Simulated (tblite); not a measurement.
**IPEA1-xTB run of C2HgN2 (Hg(CN)2)**

Aim: the vertical singlet–triplet gap of C2HgN2 (Hg(CN)2) at IPEA1-xTB, from 2 runs. The job is set up through a Python script.

Program for the calculation: tblite 0.8.0.

4 further runs of the same task are left out: 4 set aside as unsound or not needed.

## Step 1: The structure to begin with

C2HgN2: 5 atoms, total charge 0, spin state singlet. SMILES: `N#[C][Hg][C]#N`. Geometry: a GFN2-xTB relaxation, a rough one for these elements and not checked as a minimum.

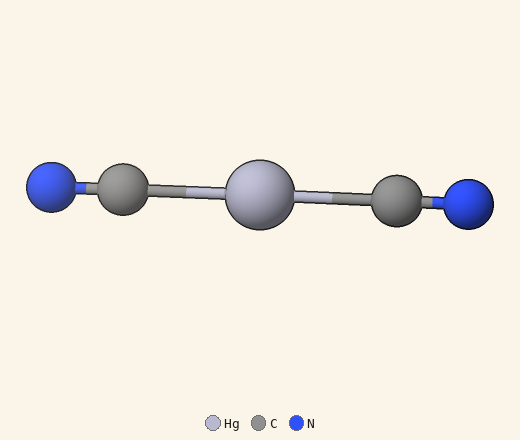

Viewed from a chosen angle; mercury light grey, carbon grey, nitrogen blue.

## Step 2: Energy and forces at IPEA1-xTB

start.xyz reads:

```xyz
5
start geometry
Hg     0.006320     0.004400     0.000190
C      0.006020     0.012220     2.186900
N     -0.006960     0.016110     3.330830
C     -0.000640    -0.010650    -2.186920
N     -0.004740    -0.022090    -3.331000
```

calc.py reads:

```python
import json
import numpy as np
from tblite.interface import Calculator
from tblite.interface import symbols_to_numbers

symbols = list(map(str, np.loadtxt("start.xyz", skiprows=2, usecols=0, dtype=str, ndmin=1)))
numbers = np.array(symbols_to_numbers(symbols))
positions = np.loadtxt("start.xyz", skiprows=2, usecols=(1, 2, 3), ndmin=2) / 0.529177210903

tb = Calculator("IPEA1-xTB", numbers, positions, charge=0, uhf=0)
tb.set("accuracy", 0.1)
tb.add("spin-polarization", 1.0)
res = tb.singlepoint()

print(f"E(total): {res.get('energy') * 27.211386:.8f} eV")
eps = np.atleast_2d(res.get("orbital-energies")) * 27.211386
occ = np.atleast_2d(res.get("orbital-occupations"))
filled = occ.sum(axis=0) if eps.shape[0] == 1 else occ[0]
homo = np.nonzero(filled > 0.5)[0].max()
print(f"HOMO {eps[0, homo]:.4f} eV")
if homo + 1 < eps.shape[1]:
    print(f"LUMO {eps[0, homo + 1]:.4f} eV, gap {eps[0, homo + 1] - eps[0, homo]:.4f} eV")
mu = res.get("dipole") * 2.541746
print(f"dipole: {np.linalg.norm(mu):.4f} D, components " + " ".join(f"{c:.4f}" for c in mu))
q = res.get("charges")
g = res.get("gradient")
print("atom     charge      dE/dx        dE/dy        dE/dz   (Eh/bohr)")
for i, s in enumerate(symbols):
    print(f"{s:<2}{i + 1:<3} {q[i]:9.4f} {g[i, 0]:12.7f} {g[i, 1]:12.7f} {g[i, 2]:12.7f}")
print(f"gradient norm {np.linalg.norm(g):.6f} Eh/bohr")
out = {k: np.asarray(res.get(k)).tolist() for k in ("energy", "gradient", "charges", "dipole", "orbital-energies", "orbital-occupations")}
out.update(symbols=symbols, positions=(positions * 0.529177210903).tolist())
json.dump(out, open("results.json", "w"))
```

Run with:

```sh
$ python calc.py
```

Output:

```text
------------------------------------------------------------
  cycle        total energy    energy error   density error
------------------------------------------------------------
      1     -12.38404105461  -1.2654782E+01   5.0121128E-01
      2     -11.82107584551   5.6296521E-01   5.8041888E-01
      3     -12.90910926558  -1.0880334E+00   2.3538571E-01
      4     -13.06146121051  -1.5235194E-01   5.5775498E-02
      5     -13.06987872119  -8.4175107E-03   1.2546510E-02
      6     -13.07065335925  -7.7463806E-04   1.8260082E-03
      7     -13.07066048455  -7.1252998E-06   1.1949710E-03
      8     -13.07066701231  -6.5277570E-06   3.1371167E-04
      9     -13.07066759716  -5.8485019E-07   1.1475200E-05
     10     -13.07066759836  -1.1948877E-09   4.1155601E-06
     11     -13.07066759835   1.1990409E-12   4.5750114E-07
------------------------------------------------------------

 total:                                   0.010 sec
E(total): -355.67098130 eV
HOMO -13.3710 eV
LUMO -7.5523 eV, gap 5.8187 eV
dipole: 0.0416 D, components 0.0348 0.0229 0.0018
atom     charge      dE/dx        dE/dy        dE/dz   (Eh/bohr)
Hg1      0.2716   -0.0000653    0.0000599    0.0000909
C 2      0.0772    0.0004405    0.0000099    0.0087907
N 3     -0.2130   -0.0003226    0.0000289    0.0074379
C 4      0.0772   -0.0000169    0.0000392   -0.0084587
N 5     -0.2130   -0.0000357   -0.0001378   -0.0078608
gradient norm 0.016318 Eh/bohr
```

It took 0.29 s on 1 thread of Intel Xeon at 2.50GHz (Skylake/Cascade Lake), shared host.

## Step 3: The triplet

geom.xyz reads:

```xyz
5

Hg     0.006320     0.004400     0.000190
C      0.006020     0.012220     2.186900
N     -0.006960     0.016110     3.330830
C     -0.000640    -0.010650    -2.186920
N     -0.004740    -0.022090    -3.331000
```

script.py reads:

```python
import json
import numpy as np
from tblite.interface import Calculator
from tblite.interface import symbols_to_numbers

symbols = list(map(str, np.loadtxt("geom.xyz", skiprows=2, usecols=0, dtype=str, ndmin=1)))
numbers = np.array(symbols_to_numbers(symbols))
positions = np.loadtxt("geom.xyz", skiprows=2, usecols=(1, 2, 3), ndmin=2) / 0.5291772

calculator = Calculator("IPEA1-xTB", numbers, positions, charge=0, uhf=2)
calculator.set("verbosity", 0)
calculator.set("accuracy", 0.1)
calculator.add("spin-polarization", 1.0)
wfn = calculator.singlepoint()

print(f"total energy: {wfn.get('energy') * 27.211386:.8f} eV")
eps = np.atleast_2d(wfn.get("orbital-energies")) * 27.211386
occ = np.atleast_2d(wfn.get("orbital-occupations"))
filled = occ.sum(axis=0) if eps.shape[0] == 1 else occ[0]
homo = np.nonzero(filled > 0.5)[0].max()
print("  MO   occupation   energy/eV")
for i in range(max(0, homo - 4), min(eps.shape[1], homo + 5)):
    print(f"{i + 1:4d} {filled[i]:10.4f} {eps[0, i]:12.4f}")
mu = wfn.get("dipole") * 2.541746
print(f"dipole: {np.linalg.norm(mu):.4f} D, components " + " ".join(f"{c:.4f}" for c in mu))
q = wfn.get("charges")
g = wfn.get("gradient")
print("atom     charge      dE/dx        dE/dy        dE/dz   (Eh/bohr)")
for i, s in enumerate(symbols):
    print(f"{s:<2}{i + 1:<3} {q[i]:9.4f} {g[i, 0]:12.7f} {g[i, 1]:12.7f} {g[i, 2]:12.7f}")
print(f"gradient norm {np.linalg.norm(g):.6f} Eh/bohr")
out = {k: np.asarray(wfn.get(k)).tolist() for k in ("energy", "gradient", "charges", "dipole", "orbital-energies", "orbital-occupations")}
out.update(symbols=symbols, positions=(positions * 0.529177210903).tolist())
json.dump(out, open("results.json", "w"))
```

Run with:

```sh
$ python script.py
```

Output:

```text
total energy: -350.05772292 eV
  MO   occupation   energy/eV
   7     1.0000     -15.5863
   8     1.0000     -15.5862
   9     1.0000     -15.1112
  10     1.0000     -13.6053
  11     0.8637      -7.6745
  12     0.0684      -7.5593
  13     0.0679      -7.5591
  14     0.0000      -5.8200
  15     0.0000      -5.8198
dipole: 0.1679 D, components 0.0810 -0.1470 0.0018
atom     charge      dE/dx        dE/dy        dE/dz   (Eh/bohr)
Hg1      0.2415    0.0011322   -0.0034000    0.0000759
C 2      0.0674   -0.0009438    0.0024469   -0.0186918
N 3     -0.1882    0.0003305   -0.0008184    0.0036943
C 4      0.0674   -0.0007830    0.0026183    0.0190321
N 5     -0.1882    0.0002642   -0.0008468   -0.0041106
gradient norm 0.027765 Eh/bohr
```

Run time: 0.29 s. Hardware: 1 thread of Intel Xeon at 2.50GHz (Skylake/Cascade Lake), shared host.

## Step 4: Summary of results

At IPEA1-xTB:

```
                                        quantity         value
                           singlet: total energy  -13.07067 Eh
                          singlet: dipole moment        0.04 D
                            singlet: HOMO energy     -13.37 eV
                            singlet: LUMO energy      -7.55 eV
                          singlet: HOMO–LUMO gap       5.82 eV
               singlet: largest force on an atom    0.453 eV/Å
                           triplet: total energy  -12.86438 Eh
                          triplet: dipole moment        0.17 D
  triplet: HOMO energy (as the program lists it)      -7.67 eV
  triplet: LUMO energy (as the program lists it)      -7.56 eV
               triplet: largest force on an atom    0.989 eV/Å
vertical energy of the triplet above the singlet      5.613 eV
```

At this shape the triplet lies 5.61 eV (129 kcal/mol) above the singlet. The largest force (singlet) is 0.45 eV/Å: the shape isn't a stationary point for this species at this level. Mulliken charges (triplet) run from -0.19 on N5 to +0.24 on Hg1.
